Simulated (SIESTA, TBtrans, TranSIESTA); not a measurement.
# Green-function transport: Ag(111) with the stacking steps - + + -, part 2 of 4

Which level of theory is enough for the transmission of Ag(111) with the stacking steps - + + -? The current runs along the third cell vector; the first and last atoms are layers of the leads.

SIESTA 5.4.2, TranSIESTA 5.4.2 and TBtrans 5.4.2; PBE, numerical atomic orbitals (DZP), PseudoDojo norm-conserving files converted to PSML; other levels are named step by step (the session's first sound run).

So far. Step 2 (One principal layer of the lead): SIESTA lists orbital radii in bohr. The longest on the lead's atoms, 6.90 bohr, is 3.65 Å, so two such orbitals overlap up to 7.30 Å; the nearest atoms of layers two apart are 9.73 Å apart. The projectors of the pseudopotentials let the Hamiltonian reach a little farther than the overlap. Step 3 (The junction at zero bias, case PBE, DZP): The open region is not held to a fixed charge; it ends 0.0029 electron under neutrality, which is small.

## 4. T(E) at 0 V, case PBE, DZP

This step: PBE, numerical atomic orbitals (DZP), PseudoDojo norm-conserving files converted to PSML; open system by non-equilibrium Green functions (TBtrans 5.4.2).

T(E) comes from the Green function of the saved Hamiltonian with both leads attached, energy by energy.

TBT.fdf reads:

```
TS.Voltage 0 eV
%block TBT.k
  18 0 0 0.0
  0 18 0 0.0
  0 0 1 0.0
%endblock TBT.k
%block TBT.Contour.line
  from -1.02 eV to 1.02 eV
  delta 0.04 eV
  method mid-rule
%endblock TBT.Contour.line
TBT.T.Bulk true
TBT.DOS.Gf true
TBT.T.Eig 0
TBT.Elecs.Eta 0.0001 eV
%include DEV.fdf
```

Launch:

```
$ OMP_NUM_THREADS=1 mpirun -n 4 tbtrans TBT.fdf > dzp.tbt0.out
```

Output:

```text
[set-up: chosen lines alone; mixer, timer, moment and ruler lines and repeats of a warning are left out throughout]
                           *  WELCOME TO TBtrans  *
reinit: Reading from file TBT.fdf
reinit: System Label: DEV
tbt: Number of transport k-points = 164
tbt: Electronic temperature (reference)             =  300.0000 K
tbt: No applied bias
tbt:           >> Electrodes <<
tbt: >> Left
tbt:   Chemical shift                               =    0.000000 eV
tbt:   Electronic temperature                       =  300.000000 K
tbt:   Electrode self-energy imaginary Eta          =  0.1000E-03 eV
tbt: >> Right
tbt:   Chemical shift                               =    0.000000 eV
tbt:   Electronic temperature                       =  300.000000 K
tbt:   Electrode self-energy imaginary Eta          =  0.1000E-03 eV
ts:              >> TBtrans contour <<
 Left principal cell is perfect!
 Right principal cell is perfect!
Region (10): [A]-device
  [ 4 -- 13 ]
  [ 1 -- 3 ]
  [ 4 -- 6 ]
  [ 14 -- 16 ]
  [ 11 -- 13 ]
Region (5): [TRI] device region
tbt: [memory] sum of electrode and sparse: 5.202 MB
tbt: Estimated file size of DEV.TBT.nc: 9.805 MB
[...]
Currents (ensure entire Fermi function window):
Left -> Right, V [V] / I [A]:  0.00000     V /  0.00000     A
Left -> Right, V [V] / P [W]:  0.00000     V /  0.00000     W
```

Elapsed: 45 s, on 4 MPI ranks of Arm Neoverse V2, shared host; peak memory 0.18 GiB.

This step gave:

* transmission at the Fermi level: 0.7926
* open channels of the lead: 0.8053
* conductance: 0.7975 G₀
* conductance per area: 8.29e14 S/m²

One spin. The transmission by energy, zero at the Fermi level:

| energy (eV) | transmission |
| --- | --- |
| -1.000 | 0.648 |
| -0.920 | 0.650 |
| -0.800 | 0.658 |
| -0.720 | 0.669 |
| -0.600 | 0.665 |
| -0.520 | 0.702 |
| -0.400 | 0.744 |
| -0.320 | 0.774 |
| -0.200 | 0.778 |
| -0.120 | 0.789 |
| -0.040 | 0.814 |
| 0.000 | 0.793 |
| 0.120 | 0.795 |
| 0.200 | 0.792 |
| 0.320 | 0.795 |
| 0.400 | 0.796 |
| 0.480 | 0.783 |
| 0.600 | 0.799 |
| 0.720 | 0.876 |
| 0.800 | 0.878 |
| 0.880 | 0.878 |
| 1.000 | 0.879 |

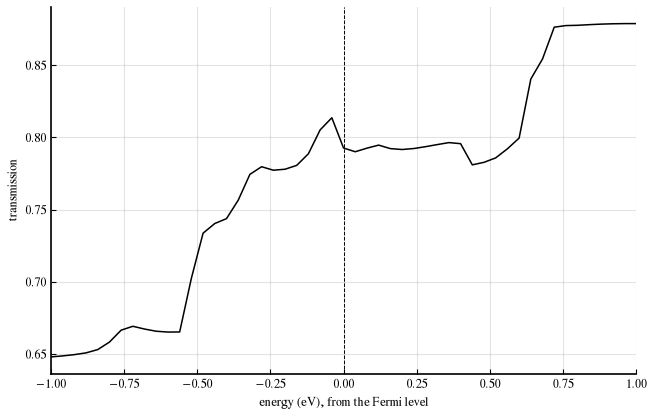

Transmission, plotted against energy.

At the mean Fermi level; k in fractions of b1, b2. Transmission by k, the first 40 of 164 rows:

| k1 | k2 | weight | t |
| --- | --- | --- | --- |
| -0.4444 | -2.09e-17 | 0.006173 | 0.9994 |
| -0.3889 | 2.33e-17 | 0.006173 | 0.9999 |
| -0.3333 | -3.27e-18 | 0.006173 | 0.9998 |
| -0.2778 | 1.98e-18 | 0.006173 | 0.9997 |
| -0.2222 | -1.04e-17 | 0.006173 | 0.9998 |
| -0.1667 | -1.64e-18 | 0.006173 | 0.9999 |
| -0.1111 | -5.22e-18 | 0.006173 | 0.9999 |
| -0.05556 | -2.61e-18 | 0.006173 | 2.12e-6 |
| 0 | 0 | 0.003086 | 8.51e-10 |
| 0.5 | 2.97e-17 | 0.003086 | 0.06873 |
| -0.4444 | 0.05556 | 0.006173 | 0.9 |
| -0.3889 | 0.05556 | 0.006173 | 0.9999 |
| -0.3333 | 0.05556 | 0.006173 | 0.9999 |
| -0.2778 | 0.05556 | 0.006173 | 0.9996 |
| -0.2222 | 0.05556 | 0.006173 | 0.9997 |
| -0.1667 | 0.05556 | 0.006173 | 0.9999 |
| -0.1111 | 0.05556 | 0.006173 | 0.9999 |
| -0.05556 | 0.05556 | 0.006173 | 0.9998 |
| 0 | 0.05556 | 0.006173 | 2.12e-6 |
| 0.05556 | 0.05556 | 0.006173 | 2.12e-6 |
| 0.1111 | 0.05556 | 0.006173 | 0.9998 |
| 0.1667 | 0.05556 | 0.006173 | 0.9999 |
| 0.2222 | 0.05556 | 0.006173 | 0.9999 |
| 0.2778 | 0.05556 | 0.006173 | 0.9997 |
| 0.3333 | 0.05556 | 0.006173 | 0.9996 |
| 0.3889 | 0.05556 | 0.006173 | 0.9999 |
| 0.4444 | 0.05556 | 0.006173 | 0.9999 |
| 0.5 | 0.05556 | 0.006173 | 0.9002 |
| -0.4444 | 0.1111 | 0.006173 | 1.68e-16 |
| -0.3889 | 0.1111 | 0.006173 | 0.9901 |
| -0.3333 | 0.1111 | 0.006173 | 0.9999 |
| -0.2778 | 0.1111 | 0.006173 | 0.9998 |
| -0.2222 | 0.1111 | 0.006173 | 0.9994 |
| -0.1667 | 0.1111 | 0.006173 | 0.9997 |
| -0.1111 | 0.1111 | 0.006173 | 0.9999 |
| -0.05556 | 0.1111 | 0.006173 | 0.9999 |
| 0 | 0.1111 | 0.006173 | 0.9999 |
| 0.05556 | 0.1111 | 0.006173 | 0.9998 |
| 0.1111 | 0.1111 | 0.006173 | 0.9999 |
| 0.1667 | 0.1111 | 0.006173 | 0.9999 |

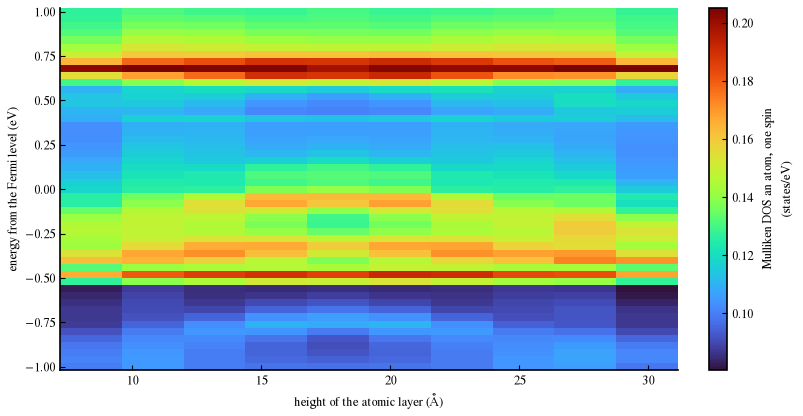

Mulliken DOS an atom, one spin over height of the atomic layer and energy from the Fermi level.

One spin. Table of open channels of the lead by energy, zero at the Fermi level:

| energy (eV) | open channels of the lead |
| --- | --- |
| -1.000 | 0.670 |
| -0.880 | 0.670 |
| -0.760 | 0.670 |
| -0.640 | 0.670 |
| -0.520 | 0.707 |
| -0.400 | 0.781 |
| -0.280 | 0.818 |
| -0.160 | 0.824 |
| -0.040 | 0.824 |
| 0.000 | 0.805 |
| 0.040 | 0.805 |
| 0.160 | 0.805 |
| 0.280 | 0.805 |
| 0.400 | 0.805 |
| 0.520 | 0.805 |
| 0.640 | 0.842 |
| 0.760 | 0.879 |
| 0.880 | 0.879 |
| 1.000 | 0.879 |

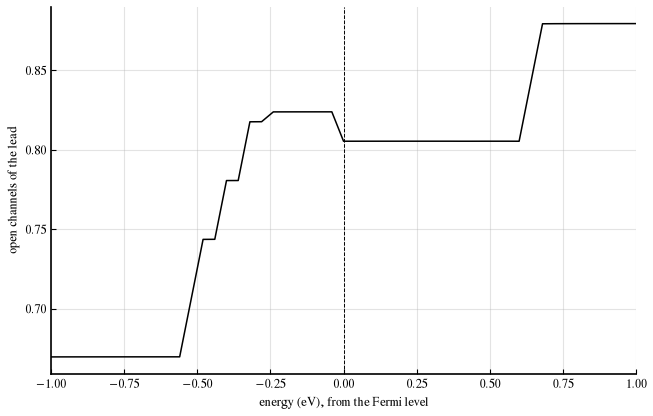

Open channels of the lead, plotted against energy.

One spin; device region. Table of density of states, device by energy, zero at the Fermi level; read off at these points:

| energy (eV) | density of states, device (states/eV) |
| --- | --- |
| -1.000 | 1.00 |
| -0.880 | 0.990 |
| -0.760 | 0.990 |
| -0.640 | 0.884 |
| -0.520 | 1.42 |
| -0.480 | 1.82 |
| -0.400 | 1.58 |
| -0.360 | 1.63 |
| -0.280 | 1.51 |
| -0.160 | 1.43 |
| -0.040 | 1.43 |
| 0.000 | 1.28 |
| 0.040 | 1.24 |
| 0.160 | 1.14 |
| 0.280 | 1.08 |
| 0.400 | 1.14 |
| 0.520 | 1.14 |
| 0.640 | 1.75 |
| 0.680 | 2.04 |
| 0.760 | 1.59 |
| 0.880 | 1.37 |
| 1.000 | 1.30 |

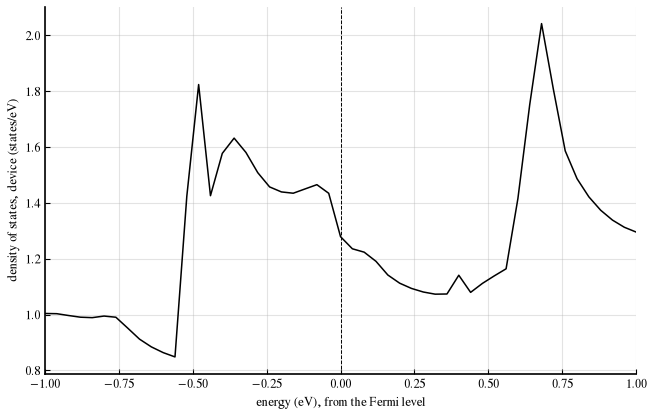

Density of states, device against energy.

The conductance is 0.798 G0. By hand: With G0 = 2e²/h = 77.48 µS, G = 0.798 × 77.48 µS = 61.8 µS, a resistance of 16.2 kΩ a cell. Per area that is a resistance of 0.00121 Ω µm².

## 5. The junction at zero bias, case basis TZP

This step: PBE, numerical atomic orbitals (TZP), PseudoDojo norm-conserving files converted to PSML; open system by non-equilibrium Green functions (TranSIESTA 5.4.2).

Changed here: basis TZP. A smaller basis is cheaper as a rule and a larger one more complete; the conductance shows what that is worth. The electrode was run again at this level first.

DEV.fdf reads:

```
SystemLabel DEV
NumberOfAtoms 16
NumberOfSpecies 1
%block ChemicalSpeciesLabel
  1 47 Ag
%endblock ChemicalSpeciesLabel
LatticeConstant 1.0 Ang
%block LatticeVectors
  2.934493 0.000000 0.000000
  1.467247 2.541346 0.000000
  0.000000 0.000000 38.336058
%endblock LatticeVectors
AtomicCoordinatesFormat Ang
%block AtomicCoordinatesAndAtomicSpecies
  0.000000 0.000000 1.198002 1
  1.467247 0.847115 3.594005 1
  2.934493 1.694230 5.990009 1
  0.000000 0.000000 8.386013 1
  1.467247 0.847115 10.782016 1
  2.934493 1.694230 13.178020 1
  1.467247 0.847115 15.574024 1
  2.934493 1.694230 17.970027 1
  0.000000 0.000000 20.366031 1
  2.934493 1.694230 22.762034 1
  0.000000 0.000000 25.158038 1
  1.467247 0.847115 27.554042 1
  2.934493 1.694230 29.950045 1
  0.000000 0.000000 32.346049 1
  1.467247 0.847115 34.742052 1
  2.934493 1.694230 37.138056 1
%endblock AtomicCoordinatesAndAtomicSpecies
XC.Functional GGA
XC.Authors PBE
PAO.BasisSize TZP
PAO.EnergyShift 0.01 Ry
PAO.SplitNorm 0.15
Mesh.Cutoff 300 Ry
ElectronicTemperature 300 K
Spin non-polarized
MaxSCFIterations 200
SCF.MustConverge true
SCF.DM.Tolerance 0.002
SCF.H.Tolerance 0.03 eV
TS.SCF.DM.Tolerance 0.0001
TS.SCF.H.Tolerance 2.205e-04 Ry
SCF.Mixer.Method Pulay
SCF.Mixer.Weight 0.05
SCF.Mixer.History 10
WriteMullikenPop 1
%block kgrid.MonkhorstPack
  10 0 0 0.0
  0 10 0 0.0
  0 0 2 0.0
%endblock kgrid.MonkhorstPack
%block TS.Elecs
  Left
  Right
%endblock TS.Elecs
%block TS.Elec.Left
  HS ELEC.TSHS
  DM-init bulk
  chemical-potential Left
  semi-inf-direction -A3
  electrode-position 1
  bulk true
  Eta 0.0001 eV
  Out-of-core true
  tbt.Out-of-core false
%endblock TS.Elec.Left
%block TS.Elec.Right
  HS ELEC.TSHS
  DM-init bulk
  chemical-potential Right
  semi-inf-direction +A3
  electrode-position end -1
  bulk true
  Eta 0.0001 eV
  Out-of-core true
  tbt.Out-of-core false
%endblock TS.Elec.Right
%block TS.ChemPots
  Left
  Right
%endblock TS.ChemPots
%block TS.ChemPot.Left
  mu V/2
  contour.eq
    begin
      C-Left
      T-Left
    end
%endblock TS.ChemPot.Left
%block TS.Contour.C-Left
  part circle
  from -110.0 eV + V/2 to -10 kT + V/2
  points 40
  method g-legendre
%endblock TS.Contour.C-Left
%block TS.Contour.T-Left
  part tail
  from prev to inf
  points 10
  method g-fermi
%endblock TS.Contour.T-Left
%block TS.ChemPot.Right
  mu -V/2
  contour.eq
    begin
      C-Right
      T-Right
    end
%endblock TS.ChemPot.Right
%block TS.Contour.C-Right
  part circle
  from -110.0 eV - V/2 to -10 kT - V/2
  points 40
  method g-legendre
%endblock TS.Contour.C-Right
%block TS.Contour.T-Right
  part tail
  from prev to inf
  points 10
  method g-fermi
%endblock TS.Contour.T-Right
TS.Elecs.Neglect.Principal true
TS.Contours.Eq.Pole 2.5 eV
%block TS.Contours.nEq
  neq
%endblock TS.Contours.nEq
%block TS.Contour.nEq.neq
  part line
  from -|V|/2 - 5 kT to |V|/2 + 5 kT
  delta 0.02 eV
  method mid-rule
%endblock TS.Contour.nEq.neq
Diag.ParallelOverK true
SaveElectrostaticPotential true
DM.UseSaveDM true
SolutionMethod transiesta
TS.Voltage 0 eV
TS.SCF.dQ.Converge false
TS.Contours.nEq.Eta 0.005 eV
```

Launch:

```
$ OMP_NUM_THREADS=1 mpirun -n 4 siesta DEV.fdf > tzp.scf0.out
```

Output:

```text
[...]
initatomlists: Number of atoms, orbitals, and projectors:     16   400   288
siesta: k-grid: Number of k-points = 116
ts: Voltage                                         =    0.0000 Volts
Attempting to read DM, EDM from TSDE file... Failed...
Attempting to read DM from file... Failed...
InitMesh: MESH = 30 x 30 x 400 = 360000
[...]
iscf     Eharris(eV)        E_KS(eV)     FreeEng(eV)     dDmax    Ef(eV) dHmax(eV)
[...]
ts-scf:   11   -75801.223090   -75801.250451   -75801.250451  0.000539 -3.271741  0.142255
[...]
ts-scf:   13   -75801.315376   -75801.299046   -75801.299046  0.000219 -3.271741  0.007154
ts-q:   189.692    56.691     0.307    56.691     0.307 -0.293E-02
ts-scf:   14   -75801.304644   -75801.301723   -75801.301723  0.000046 -3.271741  0.001580
[...]
SCF Convergence by DM+H criterion
max |DM_out - DM_in|         :     0.0000459151
max |H_out - H_in|      (eV) :     0.0015799370
     Q(TS) - Q(dev)          :    -0.0029325616
SCF cycle converged after 14 iterations
Total charge                  [Q]  :    303.99707
Excess charge                [dQ]  : -2.93256E-03
siesta:         Total =  -67475.481773
siesta:         Fermi =      -3.271741
Job completed
```

It took 4 min on 4 MPI ranks; peak memory 1 GiB.

The open region is not held to a fixed charge; it ends 0.0029 electron under neutrality, which is small.

## 6. T(E) at 0 V, case basis TZP

This step: PBE, numerical atomic orbitals (TZP), PseudoDojo norm-conserving files converted to PSML; open system by non-equilibrium Green functions (TBtrans 5.4.2).

TBT.fdf is that of step 4.

Launch:

```
$ OMP_NUM_THREADS=1 mpirun -n 4 tbtrans TBT.fdf > tzp.tbt0.out
```

Output:

```text
[set-up: chosen lines alone; mixer, timer, moment and ruler lines and repeats of a warning are left out throughout]
                           *  WELCOME TO TBtrans  *
reinit: Reading from file TBT.fdf
reinit: System Label: DEV
tbt: Number of transport k-points = 164
tbt: Electronic temperature (reference)             =  300.0000 K
tbt: No applied bias
tbt:           >> Electrodes <<
tbt: >> Left
tbt:   Chemical shift                               =    0.000000 eV
tbt:   Electronic temperature                       =  300.000000 K
[...]
tbt:   Electronic temperature                       =  300.000000 K
tbt:   Electrode self-energy imaginary Eta          =  0.1000E-03 eV
ts:              >> TBtrans contour <<
 Left principal cell is perfect!
 Right principal cell is perfect!
Region (10): [A]-device
  [ 4 -- 13 ]
  [ 1 -- 3 ]
  [ 4 -- 6 ]
  [ 14 -- 16 ]
  [ 11 -- 13 ]
Region (6): [TRI] device region
tbt: [memory] sum of electrode and sparse: 7.781 MB
tbt: Estimated file size of DEV.TBT.nc: 12.869 MB
[...]
Currents (ensure entire Fermi function window):
Left -> Right, V [V] / I [A]:  0.00000     V /  0.00000     A
Left -> Right, V [V] / P [W]:  0.00000     V /  0.00000     W
```

Run time: 92 s. Hardware: 4 MPI ranks; peak memory 0.24 GiB.

One spin. Table of transmission by energy, zero at the Fermi level:

| energy (eV) | transmission |
| --- | --- |
| -1.000 | 0.648 |
| -0.920 | 0.649 |
| -0.800 | 0.657 |
| -0.720 | 0.669 |
| -0.600 | 0.665 |
| -0.520 | 0.702 |
| -0.400 | 0.743 |
| -0.320 | 0.773 |
| -0.200 | 0.778 |
| -0.120 | 0.786 |
| -0.040 | 0.814 |
| 0.000 | 0.794 |
| 0.120 | 0.795 |
| 0.200 | 0.792 |
| 0.320 | 0.795 |
| 0.400 | 0.797 |
| 0.480 | 0.783 |
| 0.600 | 0.847 |
| 0.720 | 0.878 |
| 0.800 | 0.878 |
| 0.880 | 0.879 |
| 1.000 | 0.879 |

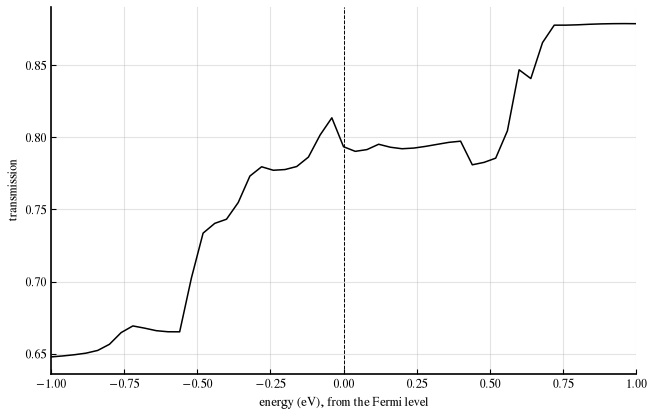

Transmission, plotted against energy.

The conductance is 0.798 G0, within 0.5 % of that of the case PBE, DZP. Per area that is a resistance of 0.00121 Ω µm².

## 7. The junction at zero bias, case periodic cell

This step: PBE, numerical atomic orbitals (DZP), PseudoDojo norm-conserving files converted to PSML; periodic run of the junction (SIESTA 5.4.2).

Changed here: periodic cell. A periodic run needs no contour and no self-energies in its cycle; at zero bias it agrees with the open one where the leads screen well.

DEV.fdf, as its differences from that of step 5:

```diff
@@ -33,3 +33,3 @@
 XC.Authors PBE
-PAO.BasisSize TZP
+PAO.BasisSize DZP
 PAO.EnergyShift 0.01 Ry
@@ -41,6 +41,4 @@
 SCF.MustConverge true
-SCF.DM.Tolerance 0.002
-SCF.H.Tolerance 0.03 eV
-TS.SCF.DM.Tolerance 0.0001
-TS.SCF.H.Tolerance 2.205e-04 Ry
+SCF.DM.Tolerance 0.0001
+SCF.H.Tolerance 0.001 eV
 SCF.Mixer.Method Pulay
@@ -138,5 +136,3 @@
 DM.UseSaveDM true
-SolutionMethod transiesta
-TS.Voltage 0 eV
-TS.SCF.dQ.Converge false
-TS.Contours.nEq.Eta 0.005 eV
+SolutionMethod diagon
+TS.HS.Save true
```

Launch:

```
$ OMP_NUM_THREADS=1 mpirun -n 4 siesta DEV.fdf > periodic.scf0.out
```

Output:

```text
[...]
initatomlists: Number of atoms, orbitals, and projectors:     16   304   288
siesta: k-grid: Number of k-points = 116
Attempting to read DM from file... Failed...
InitMesh: MESH = 30 x 30 x 400 = 360000
[...]
iscf     Eharris(eV)        E_KS(eV)     FreeEng(eV)     dDmax    Ef(eV) dHmax(eV)
[...]
scf:   17   -67474.070203   -67474.070201   -67474.080773  0.000112 -2.160162  0.002945
   scf:   18   -67474.070202   -67474.070202   -67474.080774  0.000187 -2.160153  0.001401
   scf:   19   -67474.070202   -67474.070202   -67474.080774  0.000023 -2.160144  0.001099
   scf:   20   -67474.070201   -67474.070202   -67474.080774  0.000018 -2.160115  0.000942
[...]
SCF Convergence by DM+H criterion
max |DM_out - DM_in|         :     0.0000178711
max |H_out - H_in|      (eV) :     0.0009422091
SCF cycle converged after 20 iterations
siesta:         Total =  -67474.070202
siesta:         Fermi =      -2.160115
Job completed
```

The job ended after 70 s (4 MPI ranks; peak memory 0.9 GiB).

Counted from each run's Fermi level, the end layer's on-site energies lie 0.033 eV from those of the bulk electrode, a small step on average.

## 8. T(E) at 0 V, case periodic cell

This step: PBE, numerical atomic orbitals (DZP), PseudoDojo norm-conserving files converted to PSML; Hamiltonian of the periodic cell between leads' self-energies (TBtrans 5.4.2).

TBT.fdf, as its differences from that of step 6:

```diff
@@ -1,2 +1,3 @@
 TS.Voltage 0 eV
+TBT.HS DEV.TSHS
 %block TBT.k
```

Launch:

```
$ OMP_NUM_THREADS=1 mpirun -n 4 tbtrans TBT.fdf > periodic.tbt0.out
```

Output:

```text
[set-up: chosen lines alone; mixer, timer, moment and ruler lines and repeats of a warning are left out throughout]
                           *  WELCOME TO TBtrans  *
reinit: Reading from file TBT.fdf
reinit: System Label: DEV
tbt: Number of transport k-points = 164
tbt: Electronic temperature (reference)             =  300.0000 K
tbt: No applied bias
tbt:           >> Electrodes <<
tbt: >> Left
tbt:   Chemical shift                               =    0.000000 eV
tbt:   Electronic temperature                       =  300.000000 K
[...]
tbt:   Electronic temperature                       =  300.000000 K
tbt:   Electrode self-energy imaginary Eta          =  0.1000E-03 eV
ts:              >> TBtrans contour <<
 Left principal cell is perfect!
 Right principal cell is perfect!
Region (10): [A]-device
  [ 4 -- 13 ]
  [ 1 -- 3 ]
  [ 4 -- 6 ]
  [ 14 -- 16 ]
  [ 11 -- 13 ]
Region (5): [TRI] device region
tbt: [memory] sum of electrode and sparse: 5.202 MB
tbt: Estimated file size of DEV.TBT.nc: 9.805 MB
[...]
Currents (ensure entire Fermi function window):
Left -> Right, V [V] / I [A]:  0.00000     V /  0.00000     A
Left -> Right, V [V] / P [W]:  0.00000     V /  0.00000     W
```

Run time: 44 s. Hardware: 4 MPI ranks; peak memory 0.2 GiB.

One spin. Table of transmission by energy, zero at the Fermi level:

| energy (eV) | transmission |
| --- | --- |
| -1.000 | 0.648 |
| -0.920 | 0.649 |
| -0.800 | 0.655 |
| -0.720 | 0.669 |
| -0.600 | 0.665 |
| -0.520 | 0.687 |
| -0.400 | 0.740 |
| -0.320 | 0.768 |
| -0.200 | 0.777 |
| -0.120 | 0.784 |
| -0.040 | 0.810 |
| 0.000 | 0.794 |
| 0.120 | 0.795 |
| 0.200 | 0.791 |
| 0.320 | 0.794 |
| 0.400 | 0.789 |
| 0.480 | 0.781 |
| 0.600 | 0.787 |
| 0.720 | 0.867 |
| 0.800 | 0.877 |
| 0.880 | 0.878 |
| 1.000 | 0.878 |

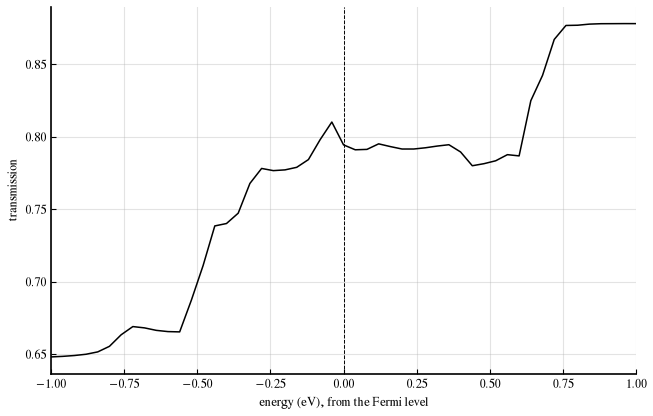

Transmission against energy.

The conductance is 0.797 G0, within 0.5 % of that of the case PBE, DZP. Per area that is a resistance of 0.00121 Ω µm².

## 9. The junction at zero bias, case basis SZP

This step: PBE, numerical atomic orbitals (SZP), PseudoDojo norm-conserving files converted to PSML; open system by non-equilibrium Green functions (TranSIESTA 5.4.2).

Changed here: basis SZP. A smaller basis is cheaper as a rule and a larger one more complete; the conductance shows what that is worth. The electrode was run again at this level first.

DEV.fdf, as its differences from that of step 7:

```diff
@@ -33,3 +33,3 @@
 XC.Authors PBE
-PAO.BasisSize DZP
+PAO.BasisSize SZP
 PAO.EnergyShift 0.01 Ry
@@ -41,4 +41,6 @@
 SCF.MustConverge true
-SCF.DM.Tolerance 0.0001
-SCF.H.Tolerance 0.001 eV
+SCF.DM.Tolerance 0.002
+SCF.H.Tolerance 0.03 eV
+TS.SCF.DM.Tolerance 0.0001
+TS.SCF.H.Tolerance 2.205e-04 Ry
 SCF.Mixer.Method Pulay
@@ -136,3 +138,5 @@
 DM.UseSaveDM true
-SolutionMethod diagon
-TS.HS.Save true
+SolutionMethod transiesta
+TS.Voltage 0 eV
+TS.SCF.dQ.Converge false
+TS.Contours.nEq.Eta 0.005 eV
```

Launch:

```
$ OMP_NUM_THREADS=1 mpirun -n 4 siesta DEV.fdf > szp.scf0.out
```

Output:

```text
[...]
initatomlists: Number of atoms, orbitals, and projectors:     16   208   288
siesta: k-grid: Number of k-points = 116
ts: Voltage                                         =    0.0000 Volts
Attempting to read DM, EDM from TSDE file... Failed...
Attempting to read DM from file... Failed...
InitMesh: MESH = 30 x 30 x 400 = 360000
[...]
iscf     Eharris(eV)        E_KS(eV)     FreeEng(eV)     dDmax    Ef(eV) dHmax(eV)
[...]
ts-scf:    7   -75770.645682   -75770.629421   -75770.629421  0.000107 -3.346421  0.014227
[...]
ts-scf:    9   -75770.663259   -75770.652617   -75770.652617  0.000079 -3.346421  0.006384
ts-q:   189.604    56.605     0.394    56.605     0.394 -0.239E-02
ts-scf:   10   -75770.661757   -75770.657044   -75770.657044  0.000020 -3.346421  0.002721
[...]
SCF Convergence by DM+H criterion
max |DM_out - DM_in|         :     0.0000200079
max |H_out - H_in|      (eV) :     0.0027213972
     Q(TS) - Q(dev)          :    -0.0023905343
SCF cycle converged after 10 iterations
Total charge                  [Q]  :    303.99761
Excess charge                [dQ]  : -2.39053E-03
siesta:         Total =  -67469.953863
siesta:         Fermi =      -3.346421
Job completed
```

It took 44 s on 4 MPI ranks; peak memory 0.82 GiB.

The open region is not held to a fixed charge; it ends 0.0024 electron under neutrality, which is small.

(Part 2 of 4 ends here.)

[Logs are printed without paths, hosts, clocks, repeated set-up lines and the standing remarks that a program may print on its own settings, such as how far it seeks lower states.]

[Hosts, paths, dates, database ids (printed as entryN), source tags and the programs' standing remarks are cut or masked in the printed files.]

[The hand estimate by Mott's formula is printed only where it lies within 25 % of the full integral.]
